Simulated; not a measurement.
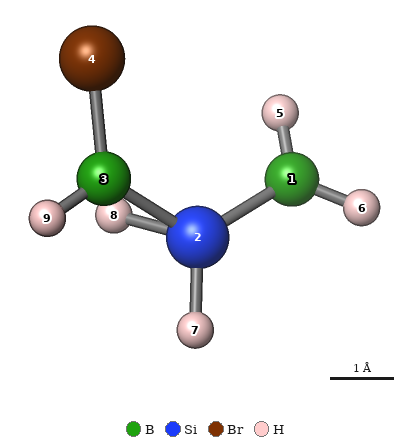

Figure 1. The starting structure (ball-and-stick view, seen at a tilt; atoms are numbered from 1 in the order of the input). Bond lengths as drawn: B–Br 1.93 Å, B–H 1.20 Å, B–Si 1.94 to 1.98 Å and H–Si 1.49 to 1.59 Å.

## Molecular dynamics of B2SiH5Br (part 1 of 4)

The run: molecular dynamics of B2SiH5Br. Method and program: UKS B3LYP-D4/def2-SVP.

It belongs to a series of runs on one base structure; here: dynamics from the highest image of the converged band. Figures and captions count atoms from 1; the log counts them from 0 in places.

**The input**
```yaml
crystal:
  periodic: [false, false, false]
  atoms:
    - { symbol: B, position_ang: [-0.381203, 1.226995, -1.342618] }
    - { symbol: Si, position_ang: [0.72212, 0.18135, -0.068616] }
    - { symbol: B, position_ang: [-0.039563, -0.856418, 1.388778] }
    - { symbol: Br, position_ang: [-1.945702, -1.01829, 1.675641] }
    - { symbol: H, position_ang: [-1.501097, 0.864888, -1.59042] }
    - { symbol: H, position_ang: [0.026459, 2.25057, -1.829302] }
    - { symbol: H, position_ang: [2.206838, 0.159926, -0.165996] }
    - { symbol: H, position_ang: [0.310589, -1.347697, -0.171602] }
    - { symbol: H, position_ang: [0.68996, -1.507624, 2.086938] }
magnetization:
  spin_polarized: true
basis:
  gaussian: { orbitals: def2-SVP }
hamiltonian:
  xc: b3lyp
  dispersion: d4
md:
  timestep: 0.5
  n_steps: 121
  ensemble: nve
  temperature: 300.0
  initial_velocities: maxwell_boltzmann
  seed: 10238
```

Machine: 2 threads of AMD EPYC (Zen 3), 16 GiB of memory available, shared host.

Command:
```bash
dft run input.yaml --threads 2 --pin off --max-ram 3072MiB --backend cpu --events-out ev --progress --plain --runs-dir out
```

**The program's output**
```
Engine: dft, x86_64-unknown-linux-gnu
Functional definition: B3LYP
  parameter a0 = 0.2
  parameter ax = 0.72
  parameter ac = 0.81
  exchange = (1 - a0 - ax)*slater_x + ax*b88_x + a0*exact_x
  correlation = (1 - ac)*vwn_rpa_c + ac*lyp_c
1105 factors; integrals over basis functions are off by at most 3.7e-4 eV
mean field evaluation 1: about -79344.5888 eV, gradient 1.5e1 eV
mean field evaluation 2: about -79344.4721 eV, gradient 1.6e1 eV
mean field evaluation 4: about -79346.2442 eV, gradient 8.9e-1 eV
mean field evaluation 8: about -79346.2609 eV, gradient 1.3e-2 eV
mean field -79346.26092371 eV, -2915.9213061190 hartree, gradient 3.3e-5 eV, S^2 0.000000; 0 other end points of the search recorded, 0 dependent functions left out
the calculation of the forces begins
reference -79346.26119398 eV, -2915.9213160511 hartree; 32, 32 occupied and 71, 71 virtual orbitals, 1105 factors
md step     0: t =     0.00 fs  T =   300.0 K  F+E_penalty+E_count = -79346.58625563 eV  E_kin = 0.271446 eV  conserved = -79346.31480963 eV  (27 SCF iters)
these checks for a lower state are left out or cut short: starts, cluster_reference, orbital_swaps, neighbouring_geometries, increment
1105 factors; integrals over basis functions are off by at most 3.6e-4 eV
mean field evaluation 16: about -79346.2454 eV, gradient 4.7e-1 eV
mean field -79346.25763830 eV, -2915.9211853825 hartree, gradient 2.1e-5 eV, S^2 0.000000; 0 other end points of the search recorded, 0 dependent functions left out
the calculation of the forces begins
reference -79346.25790846 eV, -2915.9211953108 hartree; 32, 32 occupied and 71, 71 virtual orbitals, 1105 factors
md step     1: t =     0.50 fs  T =   296.4 K  F+E_penalty+E_count = -79346.58296555 eV  E_kin = 0.268190 eV  conserved = -79346.31477587 eV  (27 SCF iters, 3 dispersion substeps)
[... from here on the SCF iterations and repeated set-up lines of each step are left out, up to the last step ...]
md step     2: t =     1.00 fs  T =   286.1 K  F+E_penalty+E_count = -79346.57359539 eV  E_kin = 0.258906 eV  conserved = -79346.31468957 eV  (27 SCF iters, 3 dispersion substeps)
md step     3: t =     1.50 fs  T =   270.7 K  F+E_penalty+E_count = -79346.55948054 eV  E_kin = 0.244914 eV  conserved = -79346.31456660 eV  (26 SCF iters, 3 dispersion substeps)
md step     4: t =     2.00 fs  T =   252.1 K  F+E_penalty+E_count = -79346.54253121 eV  E_kin = 0.228099 eV  conserved = -79346.31443171 eV  (25 SCF iters, 3 dispersion substeps)
md step     5: t =     2.50 fs  T =   232.7 K  F+E_penalty+E_count = -79346.52484837 eV  E_kin = 0.210535 eV  conserved = -79346.31431340 eV  (27 SCF iters, 3 dispersion substeps)
md step     6: t =     3.00 fs  T =   214.5 K  F+E_penalty+E_count = -79346.50829339 eV  E_kin = 0.194061 eV  conserved = -79346.31423269 eV  (26 SCF iters, 3 dispersion substeps)
md step     7: t =     3.50 fs  T =   198.9 K  F+E_penalty+E_count = -79346.49414025 eV  E_kin = 0.179938 eV  conserved = -79346.31420208 eV  (27 SCF iters, 3 dispersion substeps)
md step     8: t =     4.00 fs  T =   186.4 K  F+E_penalty+E_count = -79346.48288831 eV  E_kin = 0.168669 eV  conserved = -79346.31421963 eV  (27 SCF iters, 3 dispersion substeps)
md step     9: t =     4.50 fs  T =   176.9 K  F+E_penalty+E_count = -79346.47428949 eV  E_kin = 0.160018 eV  conserved = -79346.31427152 eV  (26 SCF iters, 3 dispersion substeps)
md step    10: t =     5.00 fs  T =   169.3 K  F+E_penalty+E_count = -79346.46755800 eV  E_kin = 0.153221 eV  conserved = -79346.31433737 eV  (27 SCF iters, 3 dispersion substeps)
md step    11: t =     5.50 fs  T =   162.8 K  F+E_penalty+E_count = -79346.46168403 eV  E_kin = 0.147288 eV  conserved = -79346.31439648 eV  (27 SCF iters, 3 dispersion substeps)
md step    12: t =     6.00 fs  T =   156.2 K  F+E_penalty+E_count = -79346.45575375 eV  E_kin = 0.141320 eV  conserved = -79346.31443333 eV  (27 SCF iters, 3 dispersion substeps)
md step    13: t =     6.50 fs  T =   148.9 K  F+E_penalty+E_count = -79346.44919273 eV  E_kin = 0.134753 eV  conserved = -79346.31444008 eV  (27 SCF iters, 3 dispersion substeps)
md step    14: t =     7.00 fs  T =   140.9 K  F+E_penalty+E_count = -79346.44188891 eV  E_kin = 0.127471 eV  conserved = -79346.31441792 eV  (26 SCF iters, 3 dispersion substeps)
md step    15: t =     7.50 fs  T =   132.4 K  F+E_penalty+E_count = -79346.43418479 eV  E_kin = 0.119811 eV  conserved = -79346.31437371 eV  (27 SCF iters, 3 dispersion substeps)
md step    16: t =     8.00 fs  T =   124.3 K  F+E_penalty+E_count = -79346.42676899 eV  E_kin = 0.112450 eV  conserved = -79346.31431859 eV  (27 SCF iters, 3 dispersion substeps)
md step    17: t =     8.50 fs  T =   117.4 K  F+E_penalty+E_count = -79346.42050270 eV  E_kin = 0.106237 eV  conserved = -79346.31426529 eV  (26 SCF iters, 3 dispersion substeps)
md step    18: t =     9.00 fs  T =   112.7 K  F+E_penalty+E_count = -79346.41622415 eV  E_kin = 0.102000 eV  conserved = -79346.31422390 eV  (27 SCF iters, 3 dispersion substeps)
md step    19: t =     9.50 fs  T =   110.9 K  F+E_penalty+E_count = -79346.41457572 eV  E_kin = 0.100373 eV  conserved = -79346.31420301 eV  (27 SCF iters, 3 dispersion substeps)
md step    20: t =    10.00 fs  T =   112.4 K  F+E_penalty+E_count = -79346.41587389 eV  E_kin = 0.101667 eV  conserved = -79346.31420647 eV  (29 SCF iters, 3 dispersion substeps)
md step    21: t =    10.50 fs  T =   116.9 K  F+E_penalty+E_count = -79346.42004904 eV  E_kin = 0.105816 eV  conserved = -79346.31423334 eV  (27 SCF iters, 3 dispersion substeps)
md step    22: t =    11.00 fs  T =   124.2 K  F+E_penalty+E_count = -79346.42666147 eV  E_kin = 0.112383 eV  conserved = -79346.31427802 eV  (27 SCF iters, 3 dispersion substeps)
md step    23: t =    11.50 fs  T =   133.4 K  F+E_penalty+E_count = -79346.43499212 eV  E_kin = 0.120661 eV  conserved = -79346.31433089 eV  (27 SCF iters, 3 dispersion substeps)
md step    24: t =    12.00 fs  T =   143.5 K  F+E_penalty+E_count = -79346.44419508 eV  E_kin = 0.129814 eV  conserved = -79346.31438076 eV  (27 SCF iters, 3 dispersion substeps)
md step    25: t =    12.50 fs  T =   153.7 K  F+E_penalty+E_count = -79346.45348097 eV  E_kin = 0.139065 eV  conserved = -79346.31441576 eV  (27 SCF iters, 3 dispersion substeps)
md step    26: t =    13.00 fs  T =   163.4 K  F+E_penalty+E_count = -79346.46229489 eV  E_kin = 0.147868 eV  conserved = -79346.31442660 eV  (26 SCF iters, 3 dispersion substeps)
md step    27: t =    13.50 fs  T =   172.4 K  F+E_penalty+E_count = -79346.47044473 eV  E_kin = 0.156031 eV  conserved = -79346.31441386 eV  (27 SCF iters, 3 dispersion substeps)
md step    28: t =    14.00 fs  T =   181.0 K  F+E_penalty+E_count = -79346.47812183 eV  E_kin = 0.163740 eV  conserved = -79346.31438188 eV  (27 SCF iters, 3 dispersion substeps)
md step    29: t =    14.50 fs  T =   189.5 K  F+E_penalty+E_count = -79346.48581810 eV  E_kin = 0.171475 eV  conserved = -79346.31434279 eV  (27 SCF iters, 3 dispersion substeps)
md step    30: t =    15.00 fs  T =   198.7 K  F+E_penalty+E_count = -79346.49413551 eV  E_kin = 0.179823 eV  conserved = -79346.31431211 eV  (27 SCF iters, 3 dispersion substeps)
md step    31: t =    15.50 fs  T =   209.2 K  F+E_penalty+E_count = -79346.50354681 eV  E_kin = 0.189243 eV  conserved = -79346.31430355 eV  (27 SCF iters, 3 dispersion substeps)
md step    32: t =    16.00 fs  T =   220.9 K  F+E_penalty+E_count = -79346.51418331 eV  E_kin = 0.199859 eV  conserved = -79346.31432440 eV  (26 SCF iters, 3 dispersion substeps)
md step    33: t =    16.50 fs  T =   233.6 K  F+E_penalty+E_count = -79346.52572256 eV  E_kin = 0.211350 eV  conserved = -79346.31437259 eV  (26 SCF iters, 3 dispersion substeps)
md step    34: t =    17.00 fs  T =   246.4 K  F+E_penalty+E_count = -79346.53741836 eV  E_kin = 0.222981 eV  conserved = -79346.31443761 eV  (26 SCF iters, 3 dispersion substeps)
md step    35: t =    17.50 fs  T =   258.4 K  F+E_penalty+E_count = -79346.54826424 eV  E_kin = 0.233761 eV  conserved = -79346.31450330 eV  (26 SCF iters, 3 dispersion substeps)
md step    36: t =    18.00 fs  T =   268.2 K  F+E_penalty+E_count = -79346.55724148 eV  E_kin = 0.242689 eV  conserved = -79346.31455291 eV  (26 SCF iters, 3 dispersion substeps)
md step    37: t =    18.50 fs  T =   275.2 K  F+E_penalty+E_count = -79346.56357845 eV  E_kin = 0.249005 eV  conserved = -79346.31457343 eV  (26 SCF iters, 3 dispersion substeps)
md step    38: t =    19.00 fs  T =   278.9 K  F+E_penalty+E_count = -79346.56695352 eV  E_kin = 0.252395 eV  conserved = -79346.31455849 eV  (27 SCF iters, 3 dispersion substeps)
md step    39: t =    19.50 fs  T =   279.7 K  F+E_penalty+E_count = -79346.56759668 eV  E_kin = 0.253087 eV  conserved = -79346.31450947 eV  (28 SCF iters, 3 dispersion substeps)
md step    40: t =    20.00 fs  T =   278.3 K  F+E_penalty+E_count = -79346.56627096 eV  E_kin = 0.251837 eV  conserved = -79346.31443430 eV  (27 SCF iters, 3 dispersion substeps)
md step    41: t =    20.50 fs  T =   276.1 K  F+E_penalty+E_count = -79346.56414403 eV  E_kin = 0.249797 eV  conserved = -79346.31434670 eV  (26 SCF iters, 3 dispersion substeps)
md step    42: t =    21.00 fs  T =   274.4 K  F+E_penalty+E_count = -79346.56257267 eV  E_kin = 0.248309 eV  conserved = -79346.31426336 eV  (28 SCF iters, 3 dispersion substeps)
md step    43: t =    21.50 fs  T =   274.8 K  F+E_penalty+E_count = -79346.56284260 eV  E_kin = 0.248641 eV  conserved = -79346.31420170 eV  (26 SCF iters, 3 dispersion substeps)
md step    44: t =    22.00 fs  T =   278.2 K  F+E_penalty+E_count = -79346.56590969 eV  E_kin = 0.251735 eV  conserved = -79346.31417453 eV  (26 SCF iters, 3 dispersion substeps)
md step    45: t =    22.50 fs  T =   285.2 K  F+E_penalty+E_count = -79346.57220103 eV  E_kin = 0.258013 eV  conserved = -79346.31418835 eV  (26 SCF iters, 3 dispersion substeps)
md step    46: t =    23.00 fs  T =   295.4 K  F+E_penalty+E_count = -79346.58151630 eV  E_kin = 0.267275 eV  conserved = -79346.31424105 eV  (26 SCF iters, 3 dispersion substeps)
md step    47: t =    23.50 fs  T =   308.1 K  F+E_penalty+E_count = -79346.59306012 eV  E_kin = 0.278736 eV  conserved = -79346.31432369 eV  (26 SCF iters, 3 dispersion substeps)
md step    48: t =    24.00 fs  T =   321.8 K  F+E_penalty+E_count = -79346.60559657 eV  E_kin = 0.291178 eV  conserved = -79346.31441891 eV  (27 SCF iters, 3 dispersion substeps)
md step    49: t =    24.50 fs  T =   335.1 K  F+E_penalty+E_count = -79346.61770659 eV  E_kin = 0.303199 eV  conserved = -79346.31450725 eV  (28 SCF iters, 3 dispersion substeps)
md step    50: t =    25.00 fs  T =   346.5 K  F+E_penalty+E_count = -79346.62808510 eV  E_kin = 0.313514 eV  conserved = -79346.31457112 eV  (28 SCF iters, 3 dispersion substeps)
md step    51: t =    25.50 fs  T =   355.0 K  F+E_penalty+E_count = -79346.63581420 eV  E_kin = 0.321216 eV  conserved = -79346.31459783 eV  (27 SCF iters, 3 dispersion substeps)
md step    52: t =    26.00 fs  T =   360.3 K  F+E_penalty+E_count = -79346.64055289 eV  E_kin = 0.325968 eV  conserved = -79346.31458487 eV  (28 SCF iters, 3 dispersion substeps)
md step    53: t =    26.50 fs  T =   362.6 K  F+E_penalty+E_count = -79346.64258673 eV  E_kin = 0.328050 eV  conserved = -79346.31453697 eV  (28 SCF iters, 3 dispersion substeps)
md step    54: t =    27.00 fs  T =   362.8 K  F+E_penalty+E_count = -79346.64273390 eV  E_kin = 0.328265 eV  conserved = -79346.31446929 eV  (27 SCF iters, 3 dispersion substeps)
md step    55: t =    27.50 fs  T =   362.2 K  F+E_penalty+E_count = -79346.64211292 eV  E_kin = 0.327712 eV  conserved = -79346.31440107 eV  (27 SCF iters, 3 dispersion substeps)
md step    56: t =    28.00 fs  T =   361.9 K  F+E_penalty+E_count = -79346.64184333 eV  E_kin = 0.327493 eV  conserved = -79346.31435058 eV  (27 SCF iters, 3 dispersion substeps)
md step    57: t =    28.50 fs  T =   363.0 K  F+E_penalty+E_count = -79346.64276294 eV  E_kin = 0.328434 eV  conserved = -79346.31432916 eV  (26 SCF iters, 3 dispersion substeps)
md step    58: t =    29.00 fs  T =   365.7 K  F+E_penalty+E_count = -79346.64524970 eV  E_kin = 0.330910 eV  conserved = -79346.31433938 eV  (26 SCF iters, 3 dispersion substeps)
md step    59: t =    29.50 fs  T =   370.0 K  F+E_penalty+E_count = -79346.64919336 eV  E_kin = 0.334821 eV  conserved = -79346.31437218 eV  (26 SCF iters, 3 dispersion substeps)
md step    60: t =    30.00 fs  T =   375.4 K  F+E_penalty+E_count = -79346.65412412 eV  E_kin = 0.339711 eV  conserved = -79346.31441327 eV  (26 SCF iters, 3 dispersion substeps)
md step    61: t =    30.50 fs  T =   381.3 K  F+E_penalty+E_count = -79346.65943301 eV  E_kin = 0.344986 eV  conserved = -79346.31444741 eV  (26 SCF iters, 3 dispersion substeps)
md step    62: t =    31.00 fs  T =   387.0 K  F+E_penalty+E_count = -79346.66460567 eV  E_kin = 0.350142 eV  conserved = -79346.31446403 eV  (26 SCF iters, 3 dispersion substeps)
md step    63: t =    31.50 fs  T =   392.3 K  F+E_penalty+E_count = -79346.66938852 eV  E_kin = 0.354929 eV  conserved = -79346.31445996 eV  (26 SCF iters, 3 dispersion substeps)
md step    64: t =    32.00 fs  T =   397.2 K  F+E_penalty+E_count = -79346.67384177 eV  E_kin = 0.359402 eV  conserved = -79346.31443972 eV  (28 SCF iters, 3 dispersion substeps)
md step    65: t =    32.50 fs  T =   402.1 K  F+E_penalty+E_count = -79346.67827484 eV  E_kin = 0.363862 eV  conserved = -79346.31441310 eV  (26 SCF iters, 3 dispersion substeps)
md step    66: t =    33.00 fs  T =   407.5 K  F+E_penalty+E_count = -79346.68309701 eV  E_kin = 0.368705 eV  conserved = -79346.31439199 eV  (26 SCF iters, 3 dispersion substeps)
md step    67: t =    33.50 fs  T =   413.6 K  F+E_penalty+E_count = -79346.68863472 eV  E_kin = 0.374248 eV  conserved = -79346.31438676 eV  (28 SCF iters, 3 dispersion substeps)
md step    68: t =    34.00 fs  T =   420.6 K  F+E_penalty+E_count = -79346.69497045 eV  E_kin = 0.380567 eV  conserved = -79346.31440388 eV  (28 SCF iters, 3 dispersion substeps)
md step    69: t =    34.50 fs  T =   428.2 K  F+E_penalty+E_count = -79346.70184407 eV  E_kin = 0.387400 eV  conserved = -79346.31444380 eV  (29 SCF iters, 3 dispersion substeps)
md step    70: t =    35.00 fs  T =   435.6 K  F+E_penalty+E_count = -79346.70864218 eV  E_kin = 0.394141 eV  conserved = -79346.31450133 eV  (29 SCF iters, 3 dispersion substeps)
md step    71: t =    35.50 fs  T =   442.0 K  F+E_penalty+E_count = -79346.71447791 eV  E_kin = 0.399911 eV  conserved = -79346.31456738 eV  (29 SCF iters, 3 dispersion substeps)
md step    72: t =    36.00 fs  T =   446.2 K  F+E_penalty+E_count = -79346.71834225 eV  E_kin = 0.403715 eV  conserved = -79346.31462761 eV  (29 SCF iters, 3 dispersion substeps)
md step    73: t =    36.50 fs  T =   447.2 K  F+E_penalty+E_count = -79346.71930941 eV  E_kin = 0.404640 eV  conserved = -79346.31466924 eV  (29 SCF iters, 3 dispersion substeps)
md step    74: t =    37.00 fs  T =   444.4 K  F+E_penalty+E_count = -79346.71674361 eV  E_kin = 0.402062 eV  conserved = -79346.31468126 eV  (29 SCF iters, 3 dispersion substeps)
md step    75: t =    37.50 fs  T =   437.5 K  F+E_penalty+E_count = -79346.71047300 eV  E_kin = 0.395816 eV  conserved = -79346.31465750 eV  (29 SCF iters, 3 dispersion substeps)
md step    76: t =    38.00 fs  T =   426.9 K  F+E_penalty+E_count = -79346.70088496 eV  E_kin = 0.386286 eV  conserved = -79346.31459877 eV  (29 SCF iters, 3 dispersion substeps)
md step    77: t =    38.50 fs  T =   413.8 K  F+E_penalty+E_count = -79346.68891061 eV  E_kin = 0.374397 eV  conserved = -79346.31451403 eV  (29 SCF iters, 3 dispersion substeps)
md step    78: t =    39.00 fs  T =   399.5 K  F+E_penalty+E_count = -79346.67588641 eV  E_kin = 0.361467 eV  conserved = -79346.31441892 eV  (29 SCF iters, 3 dispersion substeps)
md step    79: t =    39.50 fs  T =   385.7 K  F+E_penalty+E_count = -79346.66330981 eV  E_kin = 0.348977 eV  conserved = -79346.31433296 eV  (26 SCF iters, 3 dispersion substeps)
md step    80: t =    40.00 fs  T =   373.8 K  F+E_penalty+E_count = -79346.65253435 eV  E_kin = 0.338259 eV  conserved = -79346.31427518 eV  (26 SCF iters, 3 dispersion substeps)
md step    81: t =    40.50 fs  T =   364.9 K  F+E_penalty+E_count = -79346.64447200 eV  E_kin = 0.330213 eV  conserved = -79346.31425945 eV  (26 SCF iters, 3 dispersion substeps)
md step    82: t =    41.00 fs  T =   359.3 K  F+E_penalty+E_count = -79346.63937653 eV  E_kin = 0.325086 eV  conserved = -79346.31429053 eV  (26 SCF iters, 3 dispersion substeps)
md step    83: t =    41.50 fs  T =   356.3 K  F+E_penalty+E_count = -79346.63676732 eV  E_kin = 0.322405 eV  conserved = -79346.31436248 eV  (25 SCF iters, 3 dispersion substeps)
md step    84: t =    42.00 fs  T =   354.8 K  F+E_penalty+E_count = -79346.63551991 eV  E_kin = 0.321060 eV  conserved = -79346.31445998 eV  (26 SCF iters, 3 dispersion substeps)
md step    85: t =    42.50 fs  T =   353.2 K  F+E_penalty+E_count = -79346.63410514 eV  E_kin = 0.319543 eV  conserved = -79346.31456172 eV  (28 SCF iters, 3 dispersion substeps)
md step    86: t =    43.00 fs  T =   349.5 K  F+E_penalty+E_count = -79346.63092146 eV  E_kin = 0.316275 eV  conserved = -79346.31464608 eV  (26 SCF iters, 3 dispersion substeps)
md step    87: t =    43.50 fs  T =   342.5 K  F+E_penalty+E_count = -79346.62463860 eV  E_kin = 0.309944 eV  conserved = -79346.31469461 eV  (26 SCF iters, 3 dispersion substeps)
md step    88: t =    44.00 fs  T =   331.3 K  F+E_penalty+E_count = -79346.61448101 eV  E_kin = 0.299784 eV  conserved = -79346.31469749 eV  (26 SCF iters, 3 dispersion substeps)
md step    89: t =    44.50 fs  T =   315.8 K  F+E_penalty+E_count = -79346.60038958 eV  E_kin = 0.285737 eV  conserved = -79346.31465268 eV  (26 SCF iters, 3 dispersion substeps)
md step    90: t =    45.00 fs  T =   296.7 K  F+E_penalty+E_count = -79346.58305047 eV  E_kin = 0.268482 eV  conserved = -79346.31456823 eV  (26 SCF iters, 3 dispersion substeps)
md step    91: t =    45.50 fs  T =   275.6 K  F+E_penalty+E_count = -79346.56378828 eV  E_kin = 0.249332 eV  conserved = -79346.31445579 eV  (26 SCF iters, 3 dispersion substeps)
md step    92: t =    46.00 fs  T =   254.2 K  F+E_penalty+E_count = -79346.54437031 eV  E_kin = 0.230038 eV  conserved = -79346.31433242 eV  (26 SCF iters, 3 dispersion substeps)
md step    93: t =    46.50 fs  T =   234.9 K  F+E_penalty+E_count = -79346.52674503 eV  E_kin = 0.212530 eV  conserved = -79346.31421511 eV  (26 SCF iters, 3 dispersion substeps)
md step    94: t =    47.00 fs  T =   219.5 K  F+E_penalty+E_count = -79346.51276583 eV  E_kin = 0.198646 eV  conserved = -79346.31412020 eV  (26 SCF iters, 3 dispersion substeps)
md step    95: t =    47.50 fs  T =   209.8 K  F+E_penalty+E_count = -79346.50392924 eV  E_kin = 0.189868 eV  conserved = -79346.31406111 eV  (26 SCF iters, 3 dispersion substeps)
md step    96: t =    48.00 fs  T =   206.8 K  F+E_penalty+E_count = -79346.50116216 eV  E_kin = 0.187116 eV  conserved = -79346.31404622 eV  (26 SCF iters, 3 dispersion substeps)
md step    97: t =    48.50 fs  T =   210.7 K  F+E_penalty+E_count = -79346.50468773 eV  E_kin = 0.190610 eV  conserved = -79346.31407768 eV  (26 SCF iters, 3 dispersion substeps)
md step    98: t =    49.00 fs  T =   220.9 K  F+E_penalty+E_count = -79346.51399330 eV  E_kin = 0.199843 eV  conserved = -79346.31415054 eV  (26 SCF iters, 3 dispersion substeps)
md step    99: t =    49.50 fs  T =   236.1 K  F+E_penalty+E_count = -79346.52791450 eV  E_kin = 0.213662 eV  conserved = -79346.31425208 eV  (26 SCF iters, 3 dispersion substeps)
md step   100: t =    50.00 fs  T =   254.7 K  F+E_penalty+E_count = -79346.54483593 eV  E_kin = 0.230472 eV  conserved = -79346.31436408 eV  (27 SCF iters, 3 dispersion substeps)
md step   101: t =    50.50 fs  T =   274.7 K  F+E_penalty+E_count = -79346.56298134 eV  E_kin = 0.248516 eV  conserved = -79346.31446501 eV  (26 SCF iters, 3 dispersion substeps)
md step   102: t =    51.00 fs  T =   294.2 K  F+E_penalty+E_count = -79346.58074928 eV  E_kin = 0.266214 eV  conserved = -79346.31453533 eV  (27 SCF iters, 3 dispersion substeps)
md step   103: t =    51.50 fs  T =   312.2 K  F+E_penalty+E_count = -79346.59702216 eV  E_kin = 0.282462 eV  conserved = -79346.31456026 eV  (27 SCF iters, 3 dispersion substeps)
md step   104: t =    52.00 fs  T =   328.1 K  F+E_penalty+E_count = -79346.61138233 eV  E_kin = 0.296846 eV  conserved = -79346.31453651 eV  (27 SCF iters, 3 dispersion substeps)
```

The B3LYP-D4/def2-SVP dynamics run behind this (9 atoms in its input) took 9.5 min of wall time on 2 threads of AMD EPYC 7R13 (Zen 3). The machine was shared, and the program was a development build.
